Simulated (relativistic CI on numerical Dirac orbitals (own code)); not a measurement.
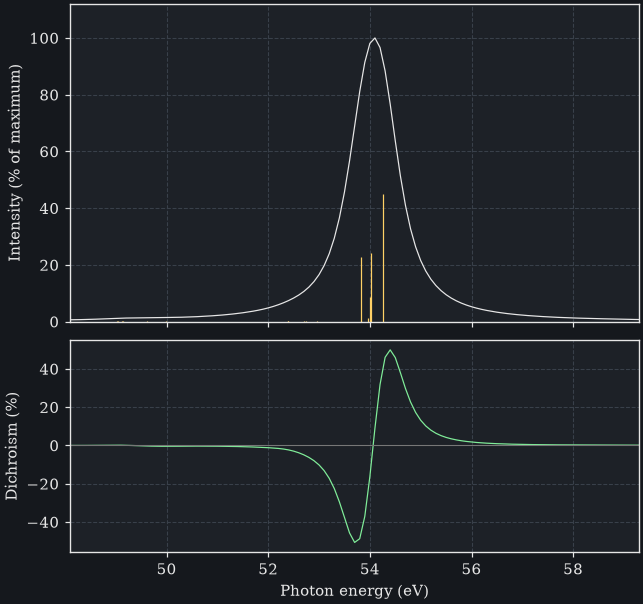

M₂,₃ X-ray absorption of Mn²⁺ (manganese, Z = 25), [Ar] 3d⁵, in a field of Td symmetry with 10Dq = −1,450 cm⁻¹. Sticks are the strongest transitions, on a scale of their own. Multiplet model: relativistic Dirac–Coulomb–Breit theory, one configuration a step, Slater integrals scaled by 1, 300 K, Voigt broadening (Lorentzian 0.8 eV, Gaussian 0.3 eV full widths), computed with a radial Dirac CI code. Dichroism is for the ground state at zero temperature, magnetised by an exchange field of 10 meV on Sz.

Q: Describe the spectrum.

A: The main maxima lie at 54.1 eV (100), heights in % of the largest; the centroid is at 54.0 eV. The ground state has S = 2.50. The circular dichroism (Δm = −1 less Δm = +1) is largest at 53.7 eV, −51 % of the isotropic maximum. The magnetised ground state has ⟨Lz⟩ = 0.00 and ⟨Sz⟩ = −2.50.

Caveat: free-ion energies, so absolute edge positions are off by a few eV from solids; core and valence shell share one n, so the strongest features autoionise and are far broader and can lie several eV off in experiment.
